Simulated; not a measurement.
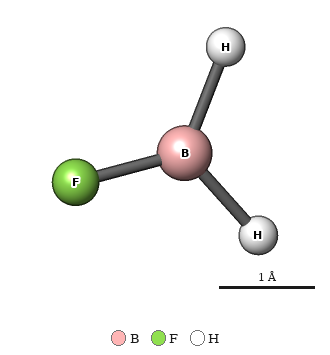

*The starting structure (ball-and-stick view, seen at a tilt).*

## Run report: BH2F, molecular dynamics (part 1 of 5)

The run: molecular dynamics of BH2F. Method and program: RKS PBE/def2-SVP.

It belongs to a series of runs on one base structure; here: dynamics from the last frame of an earlier run.

### Input file
```yaml
crystal:
  periodic: [false, false, false]
  atoms:
    - { symbol: B, position_ang: [0.000213, -0.008108, 0.032791] }
    - { symbol: F, position_ang: [7.0e-05, -0.006473, 1.281768] }
    - { symbol: H, position_ang: [1.049736, 0.118049, -0.590071] }
    - { symbol: H, position_ang: [-1.05334, 0.090915, -0.571777] }
basis:
  gaussian: { orbitals: def2-SVP }
hamiltonian:
  xc: pbe
md:
  timestep: 0.25
  n_steps: 166
  ensemble: nve_milne
  temperature: 300.0
  initial_velocities: maxwell_boltzmann
  seed: 897531
```

Machine: 1 thread of Intel Xeon (Granite Rapids), 32 GiB of memory available, shared host.

Run as:
```bash
dft run input.yaml --threads 1 --pin off --max-ram 2048MiB --backend cpu --events-out ev --progress --plain --runs-dir out
```

### Output
```
Engine: dft, x86_64-unknown-linux-gnu
Functional definition: PBE
  parameter kappa = 0.804
  parameter beta = 0.06672455060314922
  exchange = pbe_x(kappa = kappa, mu = beta*pi^2/3)
  correlation = pbe_c(beta = beta)
418 factors; their error is unknown
mean field evaluation 1: about -3418.5624 eV, gradient 2.3e1 eV
mean field evaluation 2: about -3418.1920 eV, gradient 3.1e1 eV
mean field evaluation 4: about -3419.7076 eV, gradient 8.1e-1 eV
mean field evaluation 8: about -3419.6944 eV, gradient 5.2e-2 eV
mean field -3419.69444008 eV, -125.6714527209 hartree, gradient 1.8e-5 eV, S^2 0.000000; 0 other end points of the search recorded, 0 dependent functions left out
the calculation of the forces begins
reference -3419.69446496 eV, -125.6714536352 hartree; 8, 8 occupied and 30, 30 virtual orbitals, 418 factors
md step     0: t =     0.00 fs  T =   300.0 K  F+E_penalty+E_count = -3419.69444008 eV  E_kin = 0.077556 eV  conserved = -3419.61688408 eV  (20 SCF iters)
these checks for a lower state are left out or cut short: starts, cluster_reference, orbital_swaps, neighbouring_geometries, increment
418 factors; their error is unknown
mean field evaluation 16: about -3419.7048 eV, gradient 2.2e-4 eV
mean field -3419.68978765 eV, -125.6712817471 hartree, gradient 1.9e-5 eV, S^2 0.000000; 0 other end points of the search recorded, 0 dependent functions left out
the calculation of the forces begins
reference -3419.68981255 eV, -125.6712826621 hartree; 8, 8 occupied and 30, 30 virtual orbitals, 418 factors
md step     1: t =     0.25 fs  T =   282.0 K  F+E_penalty+E_count = -3419.68978765 eV  E_kin = 0.072915 eV  conserved = -3419.61687288 eV  (25 SCF iters)
[... from here on the SCF iterations and repeated set-up lines of each step are left out, up to the last step ...]
md step     2: t =     0.50 fs  T =   265.0 K  F+E_penalty+E_count = -3419.68538382 eV  E_kin = 0.068500 eV  conserved = -3419.61688342 eV  (25 SCF iters)
md step     3: t =     0.75 fs  T =   249.6 K  F+E_penalty+E_count = -3419.68141679 eV  E_kin = 0.064533 eV  conserved = -3419.61688414 eV  (24 SCF iters)
md step     4: t =     1.00 fs  T =   236.8 K  F+E_penalty+E_count = -3419.67809471 eV  E_kin = 0.061211 eV  conserved = -3419.61688344 eV  (25 SCF iters)
md step     5: t =     1.25 fs  T =   227.2 K  F+E_penalty+E_count = -3419.67562699 eV  E_kin = 0.058744 eV  conserved = -3419.61688324 eV  (26 SCF iters)
md step     6: t =     1.50 fs  T =   221.8 K  F+E_penalty+E_count = -3419.67421167 eV  E_kin = 0.057328 eV  conserved = -3419.61688404 eV  (25 SCF iters)
md step     7: t =     1.75 fs  T =   221.0 K  F+E_penalty+E_count = -3419.67402433 eV  E_kin = 0.057141 eV  conserved = -3419.61688348 eV  (26 SCF iters)
md step     8: t =     2.00 fs  T =   225.6 K  F+E_penalty+E_count = -3419.67521015 eV  E_kin = 0.058327 eV  conserved = -3419.61688331 eV  (26 SCF iters)
md step     9: t =     2.25 fs  T =   235.9 K  F+E_penalty+E_count = -3419.67787765 eV  E_kin = 0.060994 eV  conserved = -3419.61688385 eV  (26 SCF iters)
md step    10: t =     2.50 fs  T =   252.2 K  F+E_penalty+E_count = -3419.68209401 eV  E_kin = 0.065210 eV  conserved = -3419.61688351 eV  (26 SCF iters)
md step    11: t =     2.75 fs  T =   274.6 K  F+E_penalty+E_count = -3419.68788258 eV  E_kin = 0.070999 eV  conserved = -3419.61688339 eV  (26 SCF iters)
md step    12: t =     3.00 fs  T =   303.0 K  F+E_penalty+E_count = -3419.69522100 eV  E_kin = 0.078337 eV  conserved = -3419.61688362 eV  (26 SCF iters)
md step    13: t =     3.25 fs  T =   337.1 K  F+E_penalty+E_count = -3419.70403977 eV  E_kin = 0.087156 eV  conserved = -3419.61688354 eV  (26 SCF iters)
md step    14: t =     3.50 fs  T =   376.5 K  F+E_penalty+E_count = -3419.71422264 eV  E_kin = 0.097339 eV  conserved = -3419.61688348 eV  (25 SCF iters)
md step    15: t =     3.75 fs  T =   420.6 K  F+E_penalty+E_count = -3419.72560683 eV  E_kin = 0.108724 eV  conserved = -3419.61688331 eV  (22 SCF iters)
md step    16: t =     4.00 fs  T =   468.4 K  F+E_penalty+E_count = -3419.73798429 eV  E_kin = 0.121101 eV  conserved = -3419.61688351 eV  (25 SCF iters)
md step    17: t =     4.25 fs  T =   519.2 K  F+E_penalty+E_count = -3419.75110430 eV  E_kin = 0.134221 eV  conserved = -3419.61688351 eV  (25 SCF iters)
md step    18: t =     4.50 fs  T =   571.7 K  F+E_penalty+E_count = -3419.76467721 eV  E_kin = 0.147794 eV  conserved = -3419.61688308 eV  (25 SCF iters)
md step    19: t =     4.75 fs  T =   624.7 K  F+E_penalty+E_count = -3419.77837925 eV  E_kin = 0.161496 eV  conserved = -3419.61688354 eV  (25 SCF iters)
md step    20: t =     5.00 fs  T =   676.8 K  F+E_penalty+E_count = -3419.79186008 eV  E_kin = 0.174976 eV  conserved = -3419.61688360 eV  (25 SCF iters)
md step    21: t =     5.25 fs  T =   726.7 K  F+E_penalty+E_count = -3419.80475134 eV  E_kin = 0.187868 eV  conserved = -3419.61688287 eV  (25 SCF iters)
md step    22: t =     5.50 fs  T =   772.8 K  F+E_penalty+E_count = -3419.81667717 eV  E_kin = 0.199794 eV  conserved = -3419.61688356 eV  (24 SCF iters)
md step    23: t =     5.75 fs  T =   813.8 K  F+E_penalty+E_count = -3419.82726732 eV  E_kin = 0.210384 eV  conserved = -3419.61688366 eV  (25 SCF iters)
md step    24: t =     6.00 fs  T =   848.2 K  F+E_penalty+E_count = -3419.83617130 eV  E_kin = 0.219289 eV  conserved = -3419.61688270 eV  (24 SCF iters)
md step    25: t =     6.25 fs  T =   874.9 K  F+E_penalty+E_count = -3419.84307398 eV  E_kin = 0.226190 eV  conserved = -3419.61688358 eV  (24 SCF iters)
md step    26: t =     6.50 fs  T =   892.9 K  F+E_penalty+E_count = -3419.84771258 eV  E_kin = 0.230829 eV  conserved = -3419.61688380 eV  (24 SCF iters)
md step    27: t =     6.75 fs  T =   901.3 K  F+E_penalty+E_count = -3419.84989291 eV  E_kin = 0.233010 eV  conserved = -3419.61688271 eV  (24 SCF iters)
md step    28: t =     7.00 fs  T =   899.8 K  F+E_penalty+E_count = -3419.84950567 eV  E_kin = 0.232622 eV  conserved = -3419.61688369 eV  (24 SCF iters)
md step    29: t =     7.25 fs  T =   888.3 K  F+E_penalty+E_count = -3419.84653994 eV  E_kin = 0.229656 eV  conserved = -3419.61688384 eV  (24 SCF iters)
md step    30: t =     7.50 fs  T =   867.3 K  F+E_penalty+E_count = -3419.84109319 eV  E_kin = 0.224210 eV  conserved = -3419.61688276 eV  (24 SCF iters)
md step    31: t =     7.75 fs  T =   837.4 K  F+E_penalty+E_count = -3419.83337618 eV  E_kin = 0.216492 eV  conserved = -3419.61688374 eV  (24 SCF iters)
md step    32: t =     8.00 fs  T =   800.0 K  F+E_penalty+E_count = -3419.82371063 eV  E_kin = 0.206827 eV  conserved = -3419.61688377 eV  (24 SCF iters)
md step    33: t =     8.25 fs  T =   756.8 K  F+E_penalty+E_count = -3419.81251938 eV  E_kin = 0.195637 eV  conserved = -3419.61688284 eV  (24 SCF iters)
md step    34: t =     8.50 fs  T =   709.5 K  F+E_penalty+E_count = -3419.80030674 eV  E_kin = 0.183423 eV  conserved = -3419.61688373 eV  (21 SCF iters)
md step    35: t =     8.75 fs  T =   660.5 K  F+E_penalty+E_count = -3419.78763072 eV  E_kin = 0.170747 eV  conserved = -3419.61688379 eV  (24 SCF iters)
md step    36: t =     9.00 fs  T =   611.9 K  F+E_penalty+E_count = -3419.77506814 eV  E_kin = 0.158185 eV  conserved = -3419.61688312 eV  (21 SCF iters)
md step    37: t =     9.25 fs  T =   565.9 K  F+E_penalty+E_count = -3419.76317477 eV  E_kin = 0.146291 eV  conserved = -3419.61688377 eV  (21 SCF iters)
md step    38: t =     9.50 fs  T =   524.4 K  F+E_penalty+E_count = -3419.75244434 eV  E_kin = 0.135560 eV  conserved = -3419.61688386 eV  (23 SCF iters)
md step    39: t =     9.75 fs  T =   488.9 K  F+E_penalty+E_count = -3419.74327134 eV  E_kin = 0.126388 eV  conserved = -3419.61688350 eV  (23 SCF iters)
md step    40: t =    10.00 fs  T =   460.5 K  F+E_penalty+E_count = -3419.73592192 eV  E_kin = 0.119038 eV  conserved = -3419.61688381 eV  (23 SCF iters)
md step    41: t =    10.25 fs  T =   439.5 K  F+E_penalty+E_count = -3419.73051530 eV  E_kin = 0.113632 eV  conserved = -3419.61688378 eV  (23 SCF iters)
md step    42: t =    10.50 fs  T =   426.0 K  F+E_penalty+E_count = -3419.72701973 eV  E_kin = 0.110136 eV  conserved = -3419.61688371 eV  (23 SCF iters)
md step    43: t =    10.75 fs  T =   419.2 K  F+E_penalty+E_count = -3419.72526296 eV  E_kin = 0.108379 eV  conserved = -3419.61688363 eV  (22 SCF iters)
md step    44: t =    11.00 fs  T =   418.0 K  F+E_penalty+E_count = -3419.72495438 eV  E_kin = 0.108071 eV  conserved = -3419.61688349 eV  (23 SCF iters)
md step    45: t =    11.25 fs  T =   421.0 K  F+E_penalty+E_count = -3419.72571786 eV  E_kin = 0.108834 eV  conserved = -3419.61688373 eV  (23 SCF iters)
md step    46: t =    11.50 fs  T =   426.5 K  F+E_penalty+E_count = -3419.72713031 eV  E_kin = 0.110247 eV  conserved = -3419.61688341 eV  (23 SCF iters)
md step    47: t =    11.75 fs  T =   432.8 K  F+E_penalty+E_count = -3419.72876002 eV  E_kin = 0.111877 eV  conserved = -3419.61688324 eV  (22 SCF iters)
md step    48: t =    12.00 fs  T =   438.3 K  F+E_penalty+E_count = -3419.73020385 eV  E_kin = 0.113320 eV  conserved = -3419.61688375 eV  (23 SCF iters)
md step    49: t =    12.25 fs  T =   441.9 K  F+E_penalty+E_count = -3419.73111727 eV  E_kin = 0.114234 eV  conserved = -3419.61688316 eV  (22 SCF iters)
md step    50: t =    12.50 fs  T =   442.3 K  F+E_penalty+E_count = -3419.73123628 eV  E_kin = 0.114353 eV  conserved = -3419.61688301 eV  (21 SCF iters)
md step    51: t =    12.75 fs  T =   439.1 K  F+E_penalty+E_count = -3419.73039098 eV  E_kin = 0.113507 eV  conserved = -3419.61688372 eV  (21 SCF iters)
md step    52: t =    13.00 fs  T =   431.8 K  F+E_penalty+E_count = -3419.72851043 eV  E_kin = 0.111627 eV  conserved = -3419.61688305 eV  (24 SCF iters)
md step    53: t =    13.25 fs  T =   420.6 K  F+E_penalty+E_count = -3419.72561983 eV  E_kin = 0.108737 eV  conserved = -3419.61688295 eV  (21 SCF iters)
md step    54: t =    13.50 fs  T =   406.0 K  F+E_penalty+E_count = -3419.72183198 eV  E_kin = 0.104948 eV  conserved = -3419.61688373 eV  (24 SCF iters)
md step    55: t =    13.75 fs  T =   388.6 K  F+E_penalty+E_count = -3419.71733401 eV  E_kin = 0.100451 eV  conserved = -3419.61688299 eV  (24 SCF iters)
md step    56: t =    14.00 fs  T =   369.4 K  F+E_penalty+E_count = -3419.71237174 eV  E_kin = 0.095489 eV  conserved = -3419.61688292 eV  (24 SCF iters)
md step    57: t =    14.25 fs  T =   349.5 K  F+E_penalty+E_count = -3419.70723162 eV  E_kin = 0.090348 eV  conserved = -3419.61688364 eV  (24 SCF iters)
md step    58: t =    14.50 fs  T =   330.1 K  F+E_penalty+E_count = -3419.70222276 eV  E_kin = 0.085340 eV  conserved = -3419.61688306 eV  (25 SCF iters)
md step    59: t =    14.75 fs  T =   312.5 K  F+E_penalty+E_count = -3419.69765937 eV  E_kin = 0.080776 eV  conserved = -3419.61688302 eV  (25 SCF iters)
md step    60: t =    15.00 fs  T =   297.7 K  F+E_penalty+E_count = -3419.69384395 eV  E_kin = 0.076960 eV  conserved = -3419.61688357 eV  (24 SCF iters)
md step    61: t =    15.25 fs  T =   286.9 K  F+E_penalty+E_count = -3419.69105183 eV  E_kin = 0.074169 eV  conserved = -3419.61688314 eV  (26 SCF iters)
md step    62: t =    15.50 fs  T =   281.0 K  F+E_penalty+E_count = -3419.68951839 eV  E_kin = 0.072635 eV  conserved = -3419.61688313 eV  (26 SCF iters)
md step    63: t =    15.75 fs  T =   280.6 K  F+E_penalty+E_count = -3419.68942793 eV  E_kin = 0.072544 eV  conserved = -3419.61688345 eV  (26 SCF iters)
md step    64: t =    16.00 fs  T =   286.3 K  F+E_penalty+E_count = -3419.69090506 eV  E_kin = 0.074022 eV  conserved = -3419.61688322 eV  (26 SCF iters)
md step    65: t =    16.25 fs  T =   298.3 K  F+E_penalty+E_count = -3419.69400951 eV  E_kin = 0.077126 eV  conserved = -3419.61688324 eV  (26 SCF iters)
md step    66: t =    16.50 fs  T =   316.6 K  F+E_penalty+E_count = -3419.69873312 eV  E_kin = 0.081850 eV  conserved = -3419.61688330 eV  (26 SCF iters)
md step    67: t =    16.75 fs  T =   340.8 K  F+E_penalty+E_count = -3419.70499956 eV  E_kin = 0.088116 eV  conserved = -3419.61688330 eV  (26 SCF iters)
md step    68: t =    17.00 fs  T =   370.5 K  F+E_penalty+E_count = -3419.71266752 eV  E_kin = 0.095784 eV  conserved = -3419.61688334 eV  (26 SCF iters)
md step    69: t =    17.25 fs  T =   404.8 K  F+E_penalty+E_count = -3419.72153561 eV  E_kin = 0.104652 eV  conserved = -3419.61688314 eV  (25 SCF iters)
md step    70: t =    17.50 fs  T =   442.8 K  F+E_penalty+E_count = -3419.73134957 eV  E_kin = 0.114466 eV  conserved = -3419.61688343 eV  (22 SCF iters)
md step    71: t =    17.75 fs  T =   483.2 K  F+E_penalty+E_count = -3419.74181150 eV  E_kin = 0.124928 eV  conserved = -3419.61688350 eV  (26 SCF iters)
md step    72: t =    18.00 fs  T =   524.9 K  F+E_penalty+E_count = -3419.75259082 eV  E_kin = 0.135708 eV  conserved = -3419.61688307 eV  (26 SCF iters)
md step    73: t =    18.25 fs  T =   566.5 K  F+E_penalty+E_count = -3419.76333555 eV  E_kin = 0.146452 eV  conserved = -3419.61688347 eV  (26 SCF iters)
md step    74: t =    18.50 fs  T =   606.5 K  F+E_penalty+E_count = -3419.77368549 eV  E_kin = 0.156802 eV  conserved = -3419.61688357 eV  (26 SCF iters)
md step    75: t =    18.75 fs  T =   643.7 K  F+E_penalty+E_count = -3419.78328541 eV  E_kin = 0.166402 eV  conserved = -3419.61688296 eV  (26 SCF iters)
md step    76: t =    19.00 fs  T =   676.6 K  F+E_penalty+E_count = -3419.79179871 eV  E_kin = 0.174915 eV  conserved = -3419.61688351 eV  (26 SCF iters)
md step    77: t =    19.25 fs  T =   704.2 K  F+E_penalty+E_count = -3419.79892184 eV  E_kin = 0.182038 eV  conserved = -3419.61688375 eV  (25 SCF iters)
md step    78: t =    19.50 fs  T =   725.3 K  F+E_penalty+E_count = -3419.80439759 eV  E_kin = 0.187514 eV  conserved = -3419.61688314 eV  (25 SCF iters)
md step    79: t =    19.75 fs  T =   739.4 K  F+E_penalty+E_count = -3419.80802891 eV  E_kin = 0.191145 eV  conserved = -3419.61688376 eV  (25 SCF iters)
md step    80: t =    20.00 fs  T =   745.8 K  F+E_penalty+E_count = -3419.80969120 eV  E_kin = 0.192807 eV  conserved = -3419.61688387 eV  (25 SCF iters)
md step    81: t =    20.25 fs  T =   744.5 K  F+E_penalty+E_count = -3419.80934221 eV  E_kin = 0.192459 eV  conserved = -3419.61688319 eV  (25 SCF iters)
md step    82: t =    20.50 fs  T =   735.5 K  F+E_penalty+E_count = -3419.80702953 eV  E_kin = 0.190146 eV  conserved = -3419.61688380 eV  (25 SCF iters)
md step    83: t =    20.75 fs  T =   719.5 K  F+E_penalty+E_count = -3419.80289343 eV  E_kin = 0.186010 eV  conserved = -3419.61688384 eV  (25 SCF iters)
md step    84: t =    21.00 fs  T =   697.4 K  F+E_penalty+E_count = -3419.79716506 eV  E_kin = 0.180282 eV  conserved = -3419.61688329 eV  (24 SCF iters)
md step    85: t =    21.25 fs  T =   670.3 K  F+E_penalty+E_count = -3419.79015781 eV  E_kin = 0.173274 eV  conserved = -3419.61688379 eV  (25 SCF iters)
md step    86: t =    21.50 fs  T =   639.7 K  F+E_penalty+E_count = -3419.78225237 eV  E_kin = 0.165368 eV  conserved = -3419.61688392 eV  (24 SCF iters)
md step    87: t =    21.75 fs  T =   607.3 K  F+E_penalty+E_count = -3419.77387528 eV  E_kin = 0.156992 eV  conserved = -3419.61688359 eV  (24 SCF iters)
md step    88: t =    22.00 fs  T =   574.8 K  F+E_penalty+E_count = -3419.76547243 eV  E_kin = 0.148589 eV  conserved = -3419.61688389 eV  (22 SCF iters)
md step    89: t =    22.25 fs  T =   543.8 K  F+E_penalty+E_count = -3419.75747826 eV  E_kin = 0.140594 eV  conserved = -3419.61688399 eV  (25 SCF iters)
md step    90: t =    22.50 fs  T =   516.0 K  F+E_penalty+E_count = -3419.75028486 eV  E_kin = 0.133401 eV  conserved = -3419.61688395 eV  (25 SCF iters)
md step    91: t =    22.75 fs  T =   492.5 K  F+E_penalty+E_count = -3419.74421374 eV  E_kin = 0.127330 eV  conserved = -3419.61688394 eV  (24 SCF iters)
md step    92: t =    23.00 fs  T =   474.3 K  F+E_penalty+E_count = -3419.73949210 eV  E_kin = 0.122608 eV  conserved = -3419.61688399 eV  (24 SCF iters)
md step    93: t =    23.25 fs  T =   461.7 K  F+E_penalty+E_count = -3419.73623851 eV  E_kin = 0.119354 eV  conserved = -3419.61688422 eV  (25 SCF iters)
md step    94: t =    23.50 fs  T =   454.8 K  F+E_penalty+E_count = -3419.73445867 eV  E_kin = 0.117575 eV  conserved = -3419.61688385 eV  (26 SCF iters)
md step    95: t =    23.75 fs  T =   453.2 K  F+E_penalty+E_count = -3419.73405081 eV  E_kin = 0.117167 eV  conserved = -3419.61688384 eV  (25 SCF iters)
md step    96: t =    24.00 fs  T =   456.2 K  F+E_penalty+E_count = -3419.73482186 eV  E_kin = 0.117937 eV  conserved = -3419.61688441 eV  (26 SCF iters)
md step    97: t =    24.25 fs  T =   462.7 K  F+E_penalty+E_count = -3419.73651073 eV  E_kin = 0.119627 eV  conserved = -3419.61688370 eV  (26 SCF iters)
md step    98: t =    24.50 fs  T =   471.7 K  F+E_penalty+E_count = -3419.73881629 eV  E_kin = 0.121933 eV  conserved = -3419.61688366 eV  (24 SCF iters)
md step    99: t =    24.75 fs  T =   481.8 K  F+E_penalty+E_count = -3419.74142666 eV  E_kin = 0.124542 eV  conserved = -3419.61688440 eV  (25 SCF iters)
md step   100: t =    25.00 fs  T =   491.9 K  F+E_penalty+E_count = -3419.74404715 eV  E_kin = 0.127164 eV  conserved = -3419.61688351 eV  (24 SCF iters)
md step   101: t =    25.25 fs  T =   501.1 K  F+E_penalty+E_count = -3419.74642331 eV  E_kin = 0.129540 eV  conserved = -3419.61688347 eV  (25 SCF iters)
md step   102: t =    25.50 fs  T =   508.6 K  F+E_penalty+E_count = -3419.74835874 eV  E_kin = 0.131474 eV  conserved = -3419.61688438 eV  (24 SCF iters)
md step   103: t =    25.75 fs  T =   513.9 K  F+E_penalty+E_count = -3419.74972588 eV  E_kin = 0.132842 eV  conserved = -3419.61688342 eV  (25 SCF iters)
md step   104: t =    26.00 fs  T =   516.7 K  F+E_penalty+E_count = -3419.75047006 eV  E_kin = 0.133587 eV  conserved = -3419.61688340 eV  (25 SCF iters)
md step   105: t =    26.25 fs  T =   517.3 K  F+E_penalty+E_count = -3419.75060772 eV  E_kin = 0.133723 eV  conserved = -3419.61688437 eV  (25 SCF iters)
md step   106: t =    26.50 fs  T =   515.8 K  F+E_penalty+E_count = -3419.75021926 eV  E_kin = 0.133336 eV  conserved = -3419.61688343 eV  (21 SCF iters)
md step   107: t =    26.75 fs  T =   512.7 K  F+E_penalty+E_count = -3419.74943839 eV  E_kin = 0.132555 eV  conserved = -3419.61688343 eV  (25 SCF iters)
md step   108: t =    27.00 fs  T =   508.9 K  F+E_penalty+E_count = -3419.74843854 eV  E_kin = 0.131554 eV  conserved = -3419.61688425 eV  (25 SCF iters)
md step   109: t =    27.25 fs  T =   504.9 K  F+E_penalty+E_count = -3419.74741804 eV  E_kin = 0.130535 eV  conserved = -3419.61688342 eV  (25 SCF iters)
md step   110: t =    27.50 fs  T =   501.7 K  F+E_penalty+E_count = -3419.74658451 eV  E_kin = 0.129701 eV  conserved = -3419.61688343 eV  (25 SCF iters)
md step   111: t =    27.75 fs  T =   500.0 K  F+E_penalty+E_count = -3419.74613998 eV  E_kin = 0.129256 eV  conserved = -3419.61688414 eV  (25 SCF iters)
```

The PBE/def2-SVP dynamics run behind this (4 atoms in its input) took 34 s of wall time on one thread of Intel Xeon 6975P-C (Granite Rapids). The machine was shared, so the time is rough. The program was a development build.
